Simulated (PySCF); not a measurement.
## Electronic structure of C4H9FOSi in real space

The calculation's input:

```
{"job": {"kind": "nmr", "xc": "PBE0", "basis": "pcSseg-1"}, "charge": 0, "multiplicity": 1}
F      2.057984    -1.785936     0.103333
C      2.376599    -0.504284     0.492040
O      1.284760     0.156455     0.960754
C      0.302737     0.399581    -0.019527
C     -0.971652     1.058696     0.531926
C     -2.014023     0.503072    -0.471708
Si    -0.836608    -0.967307    -0.729417
H      2.817800    -0.006581    -0.395834
H      3.108438    -0.563051     1.312206
H      0.728363     1.015974    -0.838314
H     -0.930197     2.156397     0.629706
H     -1.152693     0.645113     1.537926
H     -2.082075     1.131422    -1.374195
H     -3.028185     0.354738    -0.077079
H     -0.600512    -1.528274    -2.095184
H     -1.079172    -2.068803     0.247019
```

Launched as:

```sh
OMP_NUM_THREADS=1 python probes_run.py task.json out
```

Geometry: PBE0-D3(BJ)/def2-SVP.

Level of theory: PBE0/pcSseg-1, SCF density, gas phase, non-relativistic (PySCF 2.14.0).

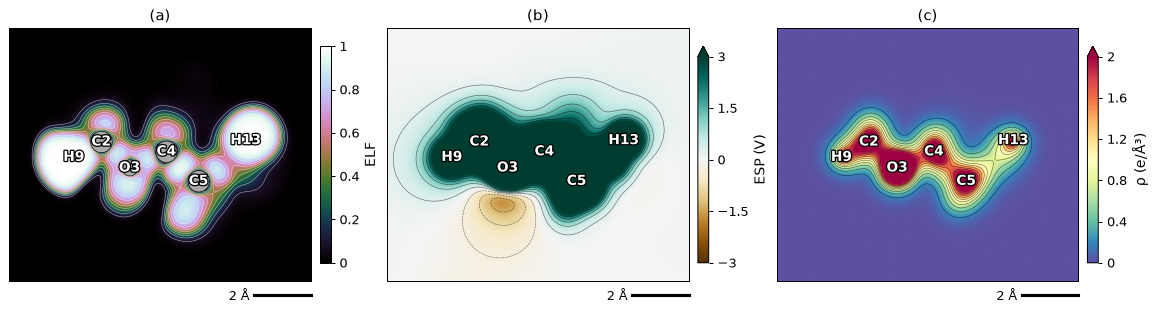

Figure 1. (a) electron localisation function; (b) electrostatic potential; (c) electron density on the plane of atoms O3, C4 and C5. Grey discs cover the atomic cores in the ELF map.

Q: Read the bonding off the picture.

A: The section cuts through C, O and H sites.
C–O (1.36 Å): ρ is about 2.3 e/Å³ halfway, with its minimum of 2 e/Å³ about 0.5 Å from C; the ELF peaks at about 0.90 between the atoms: a polar covalent bond.
C–C (1.54 Å): ρ is about 1.6 e/Å³ halfway; the ELF peaks at about 0.95 between the atoms; localised, covalent bonding.
C–H (1.10 Å): the density is about 2.1 e/Å³ at the midpoint; the ELF climbs to about 1 towards the hydrogen, as it does in any bond to H: a covalent bond by its length.
C–O (1.41 Å): ρ at the midpoint is about 2.1 e/Å³, with its minimum of 1.8 e/Å³ about 0.5 Å from C; the ELF peaks at about 0.90 between the atoms (a polar covalent bond).
The ELF also peaks beside O3, away from the bonds: lone-pair regions.
In this plane, outside the dense part of the molecule, the potential is most negative (−1.6 V) near O3.

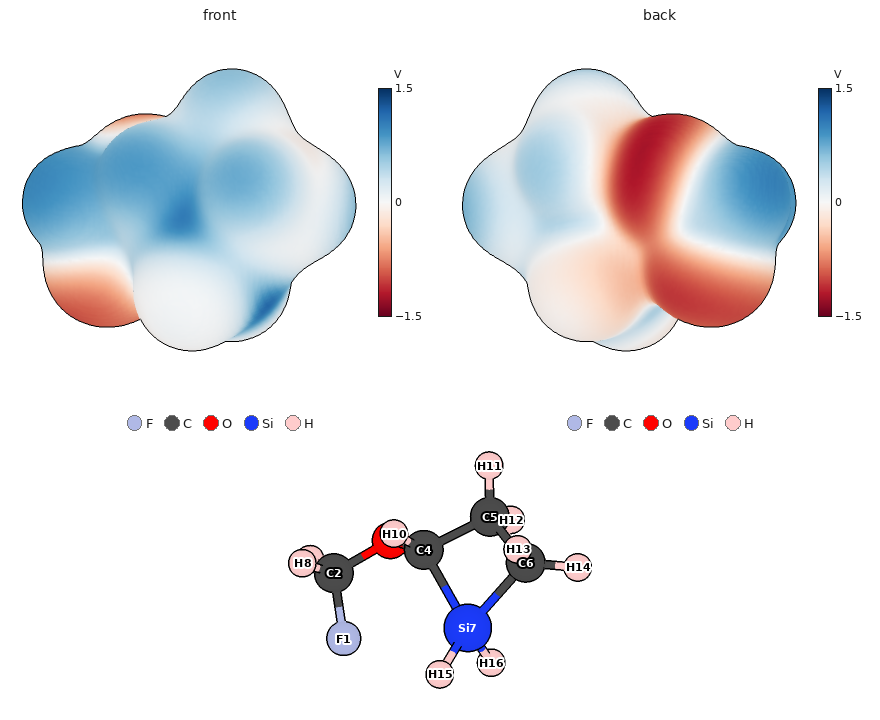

Figure 2. The electrostatic potential painted on the density surface at 0.002 e/bohr³, seen from the front and from behind; red is negative and blue positive. The bare structure is drawn below in the same view.

Q: Which sites attract a positive test charge, and which a negative one?

A: A positive charge is drawn to the negative regions and a negative charge to the positive ones. The most negative region (about −1.2 V) lies over O3, the most positive (about +1.1 V) over Si7. O3 is a likely acceptor of a hydrogen bond.

Time and hardware: the PBE0/pcSseg-1 NMR shielding run behind this (16 atoms in its input) took 86 s (wall time) on one thread of Intel Xeon at 2.5 GHz, with a peak memory of 0.82 GiB. The host was shared, so the time is rough.
